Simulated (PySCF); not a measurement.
**Run report: C3H8B2OSi, excited-state calculation**

System: C3H8B2OSi, SMILES BBC1=C(O[SiH3])C1.
Method: TDDFT wB97X-D/def2-SVPD, vertical, gas phase, core orbitals frozen in the response (PySCF 2.14.0).

The geometry comes from this level: GFN2-xTB. It belongs to a series of runs on one base structure; here: H on C replaced by OSiH3.

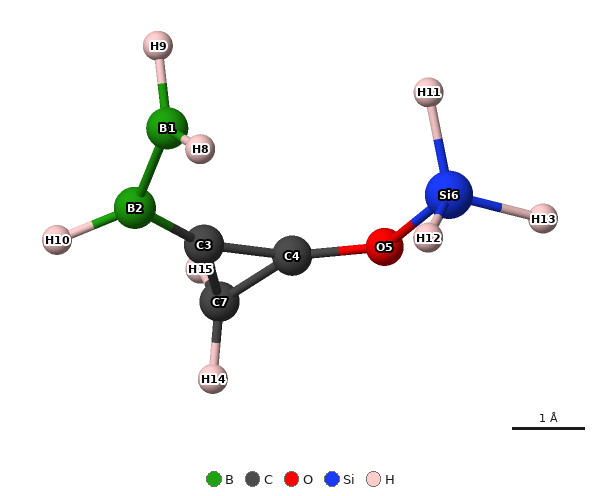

Figure 1. The structure (ball-and-stick view, seen at a tilt; atoms are numbered from 1 in the order of the input).

Results in brief

| quantity | value |
| --- | --- |
| outcome | converged |
| total energy | −533.085375 hartree |
| HOMO | −8.79 eV |
| LUMO | 0.09 eV |
| dipole moment | 1.83 D |
| mean polarisability | 94.27 a.u. |
| lowest singlet excitation | 4.57 eV |
| hardware | 1 CPU thread, shared host |
| wall time | 35 s |
| peak memory | 0.88 GiB |

Input
```
{"job": {"kind": "uv", "xc": "wB97X-D", "basis": "def2-SVPD", "nstates": 8, "ntriplets": 3}, "charge": 0, "multiplicity": 1}
B      1.892633    -1.558591     0.530359
B      1.976677    -0.028607    -0.036434
C      0.734275     0.742309    -0.404408
C     -0.574188     0.899402    -0.356943
O     -1.757182     0.551364     0.079709
Si    -2.244539    -0.722968     0.997359
C      0.120164     1.980589    -1.085293
H      1.788198    -1.806309     1.673811
H      1.957137    -2.501747    -0.166968
H      3.000898     0.538362    -0.180531
H     -1.974743    -1.973344     0.292057
H     -1.550692    -0.703732     2.282268
H     -3.656732    -0.381665     1.077202
H      0.212368     2.964022    -0.635078
H      0.071311     2.008903    -2.168195
```

The first line tells a small driver script what to run in PySCF; the rest is the geometry in Å.

Launched with:
```bash
OMP_NUM_THREADS=1 python <driver script> task.json out
```

Log
```
coarse grid: 13104 points
cycle   1  E = -532.9314158559  dE =  1.081e+00  |g| = 5.693e-01  |ddm| = 6.204e+00
cycle   2  E = -532.9432418178  dE = -1.183e-02  |g| = 5.892e-01  |ddm| = 2.588e+00
cycle   3  E = -533.0057658623  dE = -6.252e-02  |g| = 5.721e-02  |ddm| = 1.435e+00
cycle   4  E = -533.0064805280  dE = -7.147e-04  |g| = 3.364e-02  |ddm| = 2.092e-01
cycle   5  E = -533.0067556972  dE = -2.752e-04  |g| = 1.144e-02  |ddm| = 7.629e-02
cycle   6  E = -533.0067892113  dE = -3.351e-05  |g| = 2.303e-03  |ddm| = 3.181e-02
cycle   7  E = -533.0067924259  dE = -3.215e-06  |g| = 1.186e-03  |ddm| = 1.310e-02
final grid: 122152 points
cycle   8  E = -533.0853696887  dE = -1.092e-04  |g| = 4.186e-03  |ddm| = 2.377e-01
cycle   9  E = -533.0853727850  dE = -3.096e-06  |g| = 3.131e-03  |ddm| = 3.374e-02
cycle  10  E = -533.0853747618  dE = -1.977e-06  |g| = 7.239e-04  |ddm| = 9.587e-03
cycle  11  E = -533.0853749124  dE = -1.506e-07  |g| = 2.554e-04  |ddm| = 3.180e-03
cycle  12  E = -533.0853749355  dE = -2.310e-08  |g| = 8.825e-05  |ddm| = 8.844e-04
cycle  13  E = -533.0853749392  dE = -3.703e-09  |g| = 3.345e-05  |ddm| = 3.596e-04
cycle  14  E = -533.0853749399  dE = -6.809e-10  |g| = 2.202e-05  |ddm| = 1.513e-04
```

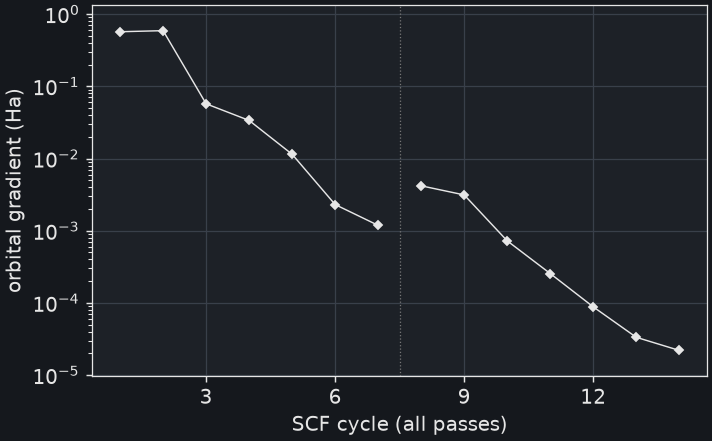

Figure 2. Convergence of the self-consistent field: orbital gradient against the SCF cycle. The dotted line marks the change from a coarse to the final integration grid. The first 7 cycles use a coarse grid, the final grid takes over at cycle 8, and the field converges after 14 cycles in all.

```
converged SCF energy = -533.0853749399

Static polarisability (au): isotropic 94.274, principal 70.537 100.227 112.058

Singlet excitations
state   eV       nm        f      main configurations
  1   4.5729    271.1   0.09089   H->L 0.58, H-1->L 0.34
  2   4.7478    261.1   0.00228   H->L+1 0.41, H-1->L+1 0.28, H-1->L 0.20
  3   4.9180    252.1   0.14498   H-1->L 0.43, H->L 0.34, H->L+1 0.08
  4   5.1072    242.8   0.00154   H-1->L+1 0.44, H->L+1 0.44
  5   5.3204    233.0   0.02152   H-2->L 0.90
  6   6.2676    197.8   0.00219   H->L+2 0.38, H-3->L+1 0.36, H-4->L+1 0.16
  7   6.4013    193.7   0.00188   H->L+2 0.48, H-3->L+1 0.26, H-4->L+1 0.12
  8   6.7022    185.0   0.02953   H-2->L+1 0.89

Triplet excitations (Tamm-Dancoff, eV): 3.2172 4.1981 4.3357
```

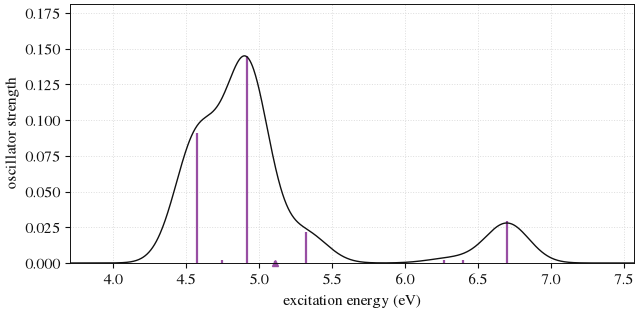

Figure 3. Computed excitations as sticks (degenerate states added up, dark ones marked on the axis), with a Gaussian envelope of 0.35 eV full width at half maximum, scaled to the tallest. Of the 8 states the lowest lies at 4.57 eV (f = 0.091); the strongest line is at 4.92 eV, or 252 nm (f = 0.145).

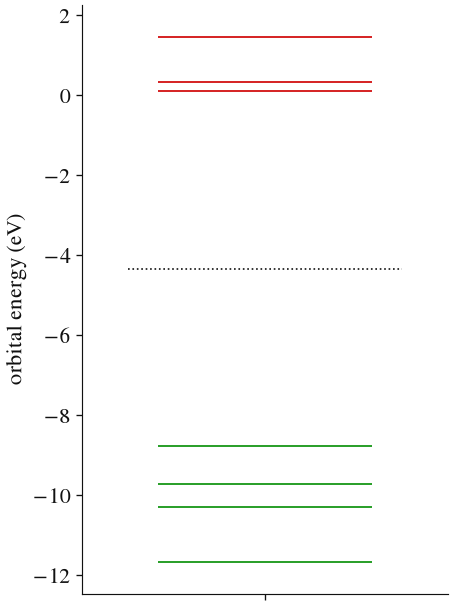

Figure 4. Orbital energies near the frontier; the dotted line parts filled from empty levels, and levels within 0.02 eV of each other stand side by side. Highest filled −8.79 eV, lowest empty 0.09 eV, 8.88 eV apart.

Hardware used: one thread of Arm Neoverse V1. The machine was shared with other jobs.
